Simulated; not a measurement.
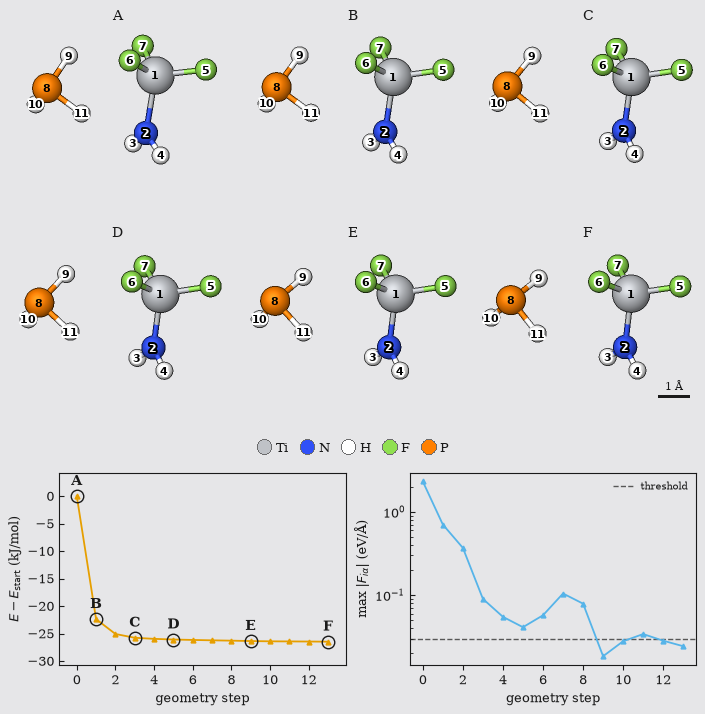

Frames of a relaxation of TiPNH5F3, marked on the history of the run. A ball-and-stick model, seen at a tilt.

The run was meant to prepare an end point of a later path (reaction) calculation, from a guessed geometry; whether the relaxed structure still is that end point isn't judged here.

The calculation used RKS PBE0-D4/def2-SVP. (no spin polarisation; force threshold 0.03 eV/Å; at most 50 steps)

What happens along the run?

H10 moves most after the best rigid fit: 0.52 Å. Largest moves by element: H 0.52 Å, N 0.32 Å, P 0.26 Å, F 0.23 Å, Ti 0.19 Å. Some distances before and after: Ti1–H11 2.759 → 3.377 Å, Ti1–N2 1.981 → 1.840 Å, Ti1–F5 1.728 → 1.738 Å, Ti1–F6 1.741 → 1.748 Å. Bond angles that change, for instance: F5–Ti1–F7 109.9° → 114.5°, N2–Ti1–F7 110.8° → 107.3°, Ti1–N2–H4 122.3° → 124.9°. The energy falls by 26.5 kJ/mol in 13 geometry steps. Largest force component: 2.3 eV/Å at the start, 0.024 eV/Å at the end. Cost: 40 s on 4 threads of Arm Neoverse V2 (shared host), peak memory 0.38 GiB. From step 0 to 1: P and H atoms move most (0.19 Å), energy −22.4 kJ/mol. From step 1 to 3: H11 moves most (0.20 Å), energy −3.39 kJ/mol. From step 3 to 5: H9 moves most (0.13 Å), energy −0.32 kJ/mol. From step 5 to 9: H9 moves most (0.17 Å), energy −0.28 kJ/mol. From step 9 to 13: H10 moves most (0.15 Å), energy −0.11 kJ/mol.

| step | E − E(0), kJ/mol | largest force component, eV/Å |
| --- | --- | --- |
| 0 | 0.00 | 2.3228 |
| 1 | -22.38 | 0.7047 |
| 2 | -25.08 | 0.3695 |
| 3 | -25.77 | 0.0901 |
| 4 | -25.97 | 0.0548 |
| 5 | -26.09 | 0.0411 |
| 6 | -26.17 | 0.0572 |
| 7 | -26.24 | 0.1045 |
| 8 | -26.30 | 0.0789 |
| 9 | -26.37 | 0.0184 |
| 10 | -26.42 | 0.0279 |
| 11 | -26.44 | 0.0340 |
| 12 | -26.46 | 0.0283 |
| 13 | -26.48 | 0.0243 |

Limits of the set-up: the start holds two separate molecules, 2.3 Å apart at their closest, whose relative position is a soft coordinate.
